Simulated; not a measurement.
AlSi₁₆: molecular dynamics (part 1 of 2)

- system: AlSi₁₆ (defect cell, 17 atoms in the cell)
- method: DFT PBE-D3(BJ), scalar-relativistic, plane waves, PAW, PAW set soft_1, spin-polarised

It belongs to a series of runs on one base structure; here: dynamics from the last frame of the run before.

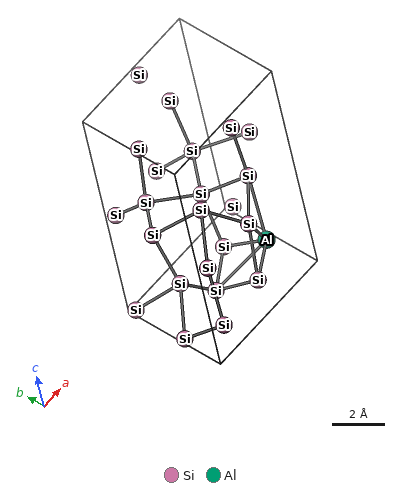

**Figure 1.** The structure as given in the input (ball-and-stick view of the cell of the calculation, seen slightly off an axis). An atom can appear more than once, as a periodic image.

## Input
```yaml
accuracy: low
crystal:
  lattice:
    - [0.0, 5.43, 5.43]
    - [5.43, 0.0, 5.43]
    - [5.43, 5.43, 0.0]
  atoms:
    - { symbol: Si, position: [-0.00641009, -0.10769319, 0.04054831] }
    - { symbol: Si, position: [0.15073193, 0.06835527, 0.10465383] }
    - { symbol: Si, position: [0.07302655, -0.0203388, 0.47219533] }
    - { symbol: Si, position: [0.18452123, 0.05930832, 0.69513467] }
    - { symbol: Si, position: [0.04683203, 0.4456344, -0.01579953] }
    - { symbol: Si, position: [0.14471457, 0.48376913, 0.21125328] }
    - { symbol: Si, position: [-0.01578031, 0.43882624, 0.56551337] }
    - { symbol: Si, position: [0.10894213, 0.61300164, 0.62259685] }
    - { symbol: Si, position: [0.53853281, -0.03061214, -0.03868785] }
    - { symbol: Si, position: [0.58361018, 0.16682859, 0.07923208] }
    - { symbol: Si, position: [0.52220888, 0.02005417, 0.45013558] }
    - { symbol: Si, position: [0.67546459, 0.11250216, 0.59408039] }
    - { symbol: Si, position: [0.45588363, 0.53322377, -0.00862728] }
    - { symbol: Si, position: [0.6515268, 0.60502792, 0.09593202] }
    - { symbol: Si, position: [0.49821071, 0.48902817, 0.48915505] }
    - { symbol: Si, position: [0.60814341, 0.6404364, 0.6130331] }
    - { symbol: Al, position: [0.78087573, 0.23963953, 0.16386595], spin: 1.0 }
magnetization:
  spin_polarized: true
basis:
  ecutwfc: 420.0
kpoints:
  mp_grid: { grid: [2, 2, 2] }
hamiltonian:
  xc: pbe
  dispersion: d3bj
  pseudopotentials: { kind: paw, paw: { folder: soft_1 } }
scf:
  occupations: { method: fermi_dirac, width: 0.05 }
  lower_state_search: "off"
md:
  timestep: 2
  n_steps: 70
  ensemble: nvt_langevin
  temperature: 1680.0
  initial_velocities: maxwell_boltzmann
  seed: 883528
  friction: 0.02
```

Machine: 1 thread of Arm Neoverse V2, 24 GiB of memory available, shared host.

Launch command:
```bash
dft run input.yaml --threads 1 --pin off --max-ram 3072MiB --backend cpu --events-out ev --progress --plain --runs-dir out
```

## Log
```
Warning: md: disabling space-group detection — thermal motion breaks the input geometry's symmetry, so no spatial operation reduces the k-mesh or symmetrises the density; time reversal is kept, so that k and −k are solved as one point where they differ and the mesh holds both, and exact exchange and, on two spinor components, a DFT+U term hold to it where the run has them: on two components no moment then forms, and a state that bears one, which a typed moment (crystal.atoms[].spin; refused beside efield: under a hybrid functional) reaches, can lie lower, under hf by electronvolts; crystal.symmetry.detect: false (a key that needs symmetry detection or time reversal refuses this as the deck is read) with time_reversal: false beside it drops time reversal too
Engine: dft, aarch64-unknown-linux-gnu
Pseudopotentials: kind: paw
Pseudopotential: Si, paw, valence charge 4, recommended cutoff 420 eV (normal), [file]
Pseudopotential: Al, paw, valence charge 3, recommended cutoff 420 eV (normal), [file]
Functional definition: PBE
  parameter kappa = 0.804
  parameter beta = 0.06672455060314922
  exchange = pbe_x(kappa = kappa, mu = beta*pi^2/3)
  correlation = pbe_c(beta = beta)
Crystal: 17 atoms, lattice volume = 320.206 Å³
Basis set: ecut = 420 eV, 6231 PW (Γ), exchange–correlation on 108×108×108 points (8 copies of the dense FFT grid, shifted against one another)
Bands: 51, of which v1, the nominal top of the filled ones, is band 34 counted from 1 (33 counted from 0)
Symmetry: 1 space group operations
k-points: 8
Non-local potential: Si, projectors of the file, l = 0: 2, l = 1: 2, l = 2: 1
Non-local potential: Al, projectors of the file, l = 0: 2, l = 1: 2, l = 2: 1
PAW form: soft (Blöchl's): semilocal exchange-correlation on the pseudo side does not see the compensation charge
PAW one-centre angular grid: Si, 110 points (default); XC on 64 Gauss nodes
PAW one-centre angular grid: Al, 110 points (default); XC on 64 Gauss nodes
Initial density: superposition of atomic densities (chi_scale 0.1, normalization cell)
Starting moments: Σ|m| = 1 μB on 1 of 17 sites
Initial wavefunctions: pseudopotential atomic-orbital guess
Functional: x = pbe(κ = 0.804, μ = 0.2195149727645171), c = pbe(β = 0.06672455060314922)
SCF iter   1: F=—  HF=-10711.151164 eV  |F-HF|=—  |Δ(HF+E_count)|=         —  Δρ=2.23e-2 (↑2.15e-2 ↓2.23e-2)  dr2=6.69e0  dr2_m=3.20e-2  M=0.467 μB ∫|m|=0.483 μB  β_m=0.30  ethr=3.10e-3  ⟨swp⟩=8.5  Hψ=4648  notcnv=0  defer=37
preconditioner: auto → Kerker (q_TF=auto, 2.102 Å⁻¹)  [metal: Δε(μ)=0.019 eV  Ē_g=7.846 eV  σ=0.050 eV  W_gap=0.09  n_scr=58 (ndim 8)  ℏωp=17.0 eV  f_vac=0.000  D(μ)=6.33/eV (n_scr^D=26)]
spin=Collinear: Kerker preconditioning applied to the charge; magnetization (m = ρ↑ − ρ↓) channel mixes plain (no charge-response kernel on spin).
SCF iter   2: F=—  HF=-10710.490661 eV  |F-HF|=—  |Δ(HF+E_count)|=   6.61e-1  Δρ=1.71e-2 (↑1.65e-2 ↓1.71e-2)  dr2=4.04e0  dr2_m=1.86e-2  M=0.419 μB ∫|m|=0.435 μB  β_m=0.30  ethr=3.10e-3  ⟨swp⟩=1.0  Hψ=944  notcnv=0  defer=46
SCF iter   3: F=—  HF=-10709.510025 eV  |F-HF|=—  |Δ(HF+E_count)|=   9.81e-1  Δρ=3.55e-3 (↑3.55e-3 ↓3.01e-3)  dr2=1.21e-1  dr2_m=1.00e-2  M=0.384 μB ∫|m|=0.396 μB  β_m=0.30  ethr=3.10e-3  ⟨swp⟩=3.2  Hψ=1584  notcnv=0  defer=46
SCF iter   4: F=—  HF=-10709.516233 eV  |F-HF|=—  |Δ(HF+E_count)|=   6.21e-3  Δρ=2.46e-3 (↑2.46e-3 ↓2.27e-3)  dr2=6.40e-2  dr2_m=6.19e-3  M=0.344 μB ∫|m|=0.356 μB  β_m=0.30  ethr=1.80e-4  ⟨swp⟩=1.9  Hψ=975  notcnv=0  defer=112
SCF iter   5: F=—  HF=-10709.536475 eV  |F-HF|=—  |Δ(HF+E_count)|=   2.02e-2  Δρ=1.42e-3 (↑1.15e-3 ↓1.42e-3)  dr2=7.00e-3  dr2_m=3.87e-3  M=0.307 μB ∫|m|=0.319 μB  β_m=0.30  ethr=9.56e-5  ⟨swp⟩=2.6  Hψ=1319  notcnv=0  defer=112
SCF iter   6: F=—  HF=-10709.542352 eV  |F-HF|=—  |Δ(HF+E_count)|=   5.88e-3  Δρ=1.03e-3 (↑8.63e-4 ↓1.03e-3)  dr2=2.10e-3  dr2_m=2.45e-3  M=0.277 μB ∫|m|=0.288 μB  β_m=0.30  ethr=1.04e-5  ⟨swp⟩=2.1  Hψ=1108  notcnv=0  defer=112
SCF iter   7: F=—  HF=-10709.545973 eV  |F-HF|=—  |Δ(HF+E_count)|=   3.62e-3  Δρ=7.42e-4 (↑7.42e-4 ↓7.33e-4)  dr2=1.33e-4  dr2_m=1.57e-3  M=0.250 μB ∫|m|=0.261 μB  β_m=0.30  ethr=3.14e-6  ⟨swp⟩=2.3  Hψ=1224  notcnv=0  defer=112
Mixer restart at iter 7: flushing history
spin-set hold released at iteration 7 (site moments contracting): the magnetisation degrees of freedom join the quasi-Newton model from the next iteration; the mixer history was flushed
SCF iter   8: F=—  HF=-10709.547992 eV  |F-HF|=—  |Δ(HF+E_count)|=   2.02e-3  Δρ=5.94e-4 (↑5.94e-4 ↓5.94e-4)  dr2=8.29e-5  dr2_m=1.02e-3  M=0.226 μB ∫|m|=0.236 μB  β_m=0.55  ethr=1.99e-7  ⟨swp⟩=2.2  Hψ=1268  notcnv=0  defer=112
SCF iter   9: F=—  HF=-10709.551808 eV  |F-HF|=—  |Δ(HF+E_count)|=   3.82e-3  Δρ=1.67e-4 (↑1.60e-4 ↓1.67e-4)  dr2=8.84e-6  dr2_m=7.77e-5  M=0.125 μB ∫|m|=0.133 μB  β_m=0.82  ethr=1.24e-7  ⟨swp⟩=3.2  Hψ=1829  notcnv=0  defer=112
SCF iter  10: F=—  HF=-10709.552312 eV  |F-HF|=—  |Δ(HF+E_count)|=   5.03e-4  Δρ=6.80e-5 (↑6.77e-5 ↓6.80e-5)  dr2=3.89e-7  dr2_m=1.35e-5  M=0.059 μB ∫|m|=0.064 μB  β_m=0.91  ethr=1.32e-8  ⟨swp⟩=3.1  Hψ=1872  notcnv=0  defer=112
SCF iter  11: F=—  HF=-10709.552431 eV  |F-HF|=—  |Δ(HF+E_count)|=   1.20e-4  Δρ=1.83e-5 (↑1.81e-5 ↓1.83e-5)  dr2=2.37e-7  dr2_m=9.52e-7  M=0.012 μB ∫|m|=0.014 μB  β_m=0.96  ethr=5.81e-10  ⟨swp⟩=4.0  Hψ=2237  notcnv=0  defer=112
iter 12 did not close the SCF: its close was put off for a magnetic moment that had not settled (scf_convergence_deferred on its scf_iter line)
SCF iter  12: F=-10709.552439 eV  HF=-10709.552439 eV  |F-HF|=1.95e-7  |Δ(HF+E_count)|=   7.24e-6  Δρ=5.06e-6 (↑4.93e-6 ↓5.06e-6)  dr2=7.96e-8  dr2_m=6.71e-8  M=0.002 μB ∫|m|=0.002 μB  β_m=0.98  ethr=1.49e-10  ⟨swp⟩=3.0  Hψ=3319  notcnv=0
iter 13 did not close the SCF: its close was put off for a magnetic moment that had not settled (scf_convergence_deferred on its scf_iter line)
SCF iter  13: F=-10709.552439 eV  HF=-10709.552439 eV  |F-HF|=9.06e-9  |Δ(HF+E_count)|=   4.19e-7  Δρ=1.10e-6 (↑1.10e-6 ↓1.07e-6)  dr2=5.10e-9  dr2_m=3.01e-9  M=0.000 μB ∫|m|=0.000 μB  β_m=0.99  ethr=1.19e-10  ⟨swp⟩=1.8  Hψ=2865  notcnv=0
iter 14 did not close the SCF: its close was put off for a magnetic moment that had not settled (scf_convergence_deferred on its scf_iter line)
SCF iter  14: F=-10709.552439 eV  HF=-10709.552439 eV  |F-HF|=4.55e-10  |Δ(HF+E_count)|=   1.90e-8  Δρ=2.28e-7 (↑2.28e-7 ↓2.16e-7)  dr2=2.74e-10  dr2_m=1.21e-10  M=0.000 μB ∫|m|=0.000 μB  β_m=0.99  ethr=7.62e-12  ⟨swp⟩=1.0  Hψ=2675  notcnv=0
SCF iter  15: F=-10709.552439 eV  HF=-10709.552439 eV  |F-HF|=1.82e-11  |Δ(HF+E_count)|=  8.17e-10  Δρ=5.12e-8 (↑5.12e-8 ↓5.02e-8)  dr2=1.73e-11  dr2_m=6.22e-12  M=-0.000 μB ∫|m|=0.000 μB  ethr=1.00e-12  ⟨swp⟩=1.0  Hψ=2136  notcnv=0
WARN: the starting moments were not kept: the SCF closed with an absolute magnetisation of 1.4e-5 μB, where they sum to 1 μB in size (1 site). That is at most 0.1 of that sum. Measured as dr2_m measures the in/out step, that magnetisation stands 3.7e-12 eV from none, at or under the dr2_threshold of 1.0e-7 eV: it is no larger than a step whose dr2_m would equal this threshold. The system may hold no moment; this SCF shows only that its start led to no more than that. To try another start: raise the starting moments (crystal.atoms[].spin, magnetization.per_species, magnetization.initial_magnetization, or on a non-collinear deck that types none of these the spinor_matrix: blocks that start its atoms; where the total moment is fixed, keep their sum and leave initial_magnetization as it is; typed ones take the place of any that the run laid by itself, positive ones on a crystal's lanthanoids without a Hubbard term where scf.initial_density.shell_occupations: [] is typed) or, if the notice of its spin-set hold's release reads "site moments contracting" or "site moments show no strong build", lengthen the hold (scf.mixing.spin_hold: { on: { confirm: 4 } }). Each may lead to a state that holds a moment. A second SCF, from the converged charge density, with the starting moments and any scf.initial_density.shell_occupations laid on it anew, would have followed, and was not run: the deck does not ask for one (magnetization.retry_lost_moments is false, the default). To let it run, set magnetization.retry_lost_moments: true and run the deck again, where that key's refused combinations let it; where memory then withholds it, that run's warning says so.
WARN: dispersion: an atom stands within reach of a switch of its C6 between two reference coordination numbers of its element: through that C6 alone, e_disp changes by 0.025 eV or more while the distances to its neighbours run over a stretch of 0.05 Å that contains this geometry (sites counted from 0 in the run's list of atoms or, in a supercell that it derives, in that cell's: here a list of 17) — site 2 (Si): coordination number 3.775 (about 3.56 to 3.99 with every neighbour 0.05 Å farther or nearer), switch near 3.404 between the references 3.868 (weight 0.94) and 2.941 (weight 0.06), e_disp changing by some 0.03 eV. This is how the published method behaves, and the energy and the forces stay consistent. Where you compare this geometry's total energy with another's, compare their components.e_disp too, and, where the geometries are yours to choose, keep both on one side of the switch, which a site's coordination number tells: a relaxation that ends in reach of it can search the other side under relax.adjacent_minimum: search, except where no move that the cell, the constraints and the symmetry allow carries the atom there
SCF 1 converged in 15 iterations: F = -10709.552439 eV  dr2 = 1.73e-11
  greatest PAW one-centre occupation: 0.667 electrons in one spin orbital (limit 2), on the Si atom at site 0 (counted from 0), in its partial waves of l = 0
md step     0: t =     0.00 fs  T =  1581.2 K  F+E_penalty+E_count = -10709.55243911 eV  E_kin = 3.474509 eV  (15 SCF iters)
Initial density: handed on by an earlier stage of this run
Starting moments: Σ|m| = 1 μB on 1 of 17 sites; this step starts from the density that it was given
Initial wavefunctions: those handed on with the density
iter 1 solved again at ethr=2.47e-5 eV; its pass at ethr=3.10e-3 eV (dr2=1.66e-2 eV) is discarded
SCF iter   1: F=—  HF=-10709.645816 eV  |F-HF|=—  |Δ(HF+E_count)|=         —  Δρ=1.02e-3 (↑1.01e-3 ↓1.02e-3)  dr2=2.09e-2  dr2_m=8.05e-6  M=-0.001 μB ∫|m|=0.005 μB  β_m=0.30  ethr=2.47e-5  ⟨swp⟩=5.6  Hψ=4469  notcnv=0  defer=2
preconditioner: auto → Kerker (q_TF=auto, 2.102 Å⁻¹)  [metal: Δε(μ)=0.000 eV  Ē_g=7.736 eV  σ=0.050 eV  W_gap=0.00  n_scr=58 (ndim 8)  ℏωp=17.0 eV  f_vac=0.000  D(μ)=8.86/eV (n_scr^D=58)]
spin=Collinear: Kerker preconditioning applied to the charge; magnetization (m = ρ↑ − ρ↓) channel mixes plain (no charge-response kernel on spin).
SCF iter   2: F=—  HF=-10709.643565 eV  |F-HF|=—  |Δ(HF+E_count)|=   2.25e-3  Δρ=7.58e-4 (↑7.52e-4 ↓7.58e-4)  dr2=1.14e-2  dr2_m=4.63e-6  M=-0.001 μB ∫|m|=0.004 μB  β_m=0.65  ethr=2.47e-5  ⟨swp⟩=1.2  Hψ=819  notcnv=0  defer=1
[...]
the starting moments were not kept: the SCF closed with an absolute magnetisation of 8.7e-5 μB, where they sum to 1 μB in size (1 site). That is at most 0.1 of that sum. Measured as dr2_m measures the in/out step, that magnetisation stands 1.3e-10 eV from none, at or under the dr2_threshold of 1.0e-7 eV: it is no larger than a step whose dr2_m would equal this threshold.
WARN: dispersion: an atom stands within reach of a switch of its C6 between two reference coordination numbers of its element: through that C6 alone, e_disp changes by 0.025 eV or more while the distances to its neighbours run over a stretch of 0.05 Å that contains this geometry (sites counted from 0 in the run's list of atoms or, in a supercell that it derives, in that cell's: here a list of 17) — site 2 (Si): coordination number 3.763 (about 3.53 to 3.99 with every neighbour 0.05 Å farther or nearer), switch near 3.404 between the references 3.868 (weight 0.93) and 2.941 (weight 0.07), e_disp changing by some 0.03 eV. This is how the published method behaves, and the energy and the forces stay consistent. Where you compare this geometry's total energy with another's, compare their components.e_disp too, and, where the geometries are yours to choose, keep both on one side of the switch, which a site's coordination number tells: a relaxation that ends in reach of it can search the other side under relax.adjacent_minimum: search, except where no move that the cell, the constraints and the symmetry allow carries the atom there
  greatest PAW one-centre occupation: 0.668 electrons in one spin orbital (limit 2), on the Si atom at site 0 (counted from 0), in its partial waves of l = 0
md step     1: t =     2.00 fs  T =  1692.2 K  F+E_penalty+E_count = -10709.64114815 eV  E_kin = 3.718428 eV  (8 SCF iters)
[... from here on the SCF iterations and repeated set-up lines of each step are left out, up to the last step ...]
md step     2: t =     4.00 fs  T =  1738.2 K  F+E_penalty+E_count = -10709.65926153 eV  E_kin = 3.819460 eV  (8 SCF iters)
md step     3: t =     6.00 fs  T =  1863.9 K  F+E_penalty+E_count = -10709.58939306 eV  E_kin = 4.095671 eV  (7 SCF iters)
md step     4: t =     8.00 fs  T =  1797.2 K  F+E_penalty+E_count = -10709.39967911 eV  E_kin = 3.949171 eV  (7 SCF iters)
md step     5: t =    10.00 fs  T =  1798.5 K  F+E_penalty+E_count = -10709.10563067 eV  E_kin = 3.952151 eV  (7 SCF iters)
md step     6: t =    12.00 fs  T =  1622.9 K  F+E_penalty+E_count = -10708.78937789 eV  E_kin = 3.566198 eV  (7 SCF iters)
md step     7: t =    14.00 fs  T =  1611.5 K  F+E_penalty+E_count = -10708.52211854 eV  E_kin = 3.541128 eV  (6 SCF iters)
md step     8: t =    16.00 fs  T =  1504.1 K  F+E_penalty+E_count = -10708.31535197 eV  E_kin = 3.305064 eV  (6 SCF iters)
md step     9: t =    18.00 fs  T =  1449.6 K  F+E_penalty+E_count = -10708.19710576 eV  E_kin = 3.185450 eV  (6 SCF iters)
md step    10: t =    20.00 fs  T =  1404.3 K  F+E_penalty+E_count = -10708.19904478 eV  E_kin = 3.085784 eV  (6 SCF iters)
md step    11: t =    22.00 fs  T =  1574.1 K  F+E_penalty+E_count = -10708.30180744 eV  E_kin = 3.459019 eV  (6 SCF iters)
md step    12: t =    24.00 fs  T =  2015.5 K  F+E_penalty+E_count = -10708.41937986 eV  E_kin = 4.428894 eV  (6 SCF iters)
md step    13: t =    26.00 fs  T =  1995.9 K  F+E_penalty+E_count = -10708.50115273 eV  E_kin = 4.385786 eV  (6 SCF iters)
md step    14: t =    28.00 fs  T =  1949.8 K  F+E_penalty+E_count = -10708.54994741 eV  E_kin = 4.284568 eV  (6 SCF iters)
md step    15: t =    30.00 fs  T =  1711.4 K  F+E_penalty+E_count = -10708.53675419 eV  E_kin = 3.760661 eV  (6 SCF iters)
md step    16: t =    32.00 fs  T =  1571.7 K  F+E_penalty+E_count = -10708.45174587 eV  E_kin = 3.453645 eV  (6 SCF iters)
md step    17: t =    34.00 fs  T =  1271.3 K  F+E_penalty+E_count = -10708.33674481 eV  E_kin = 2.793538 eV  (6 SCF iters)
```
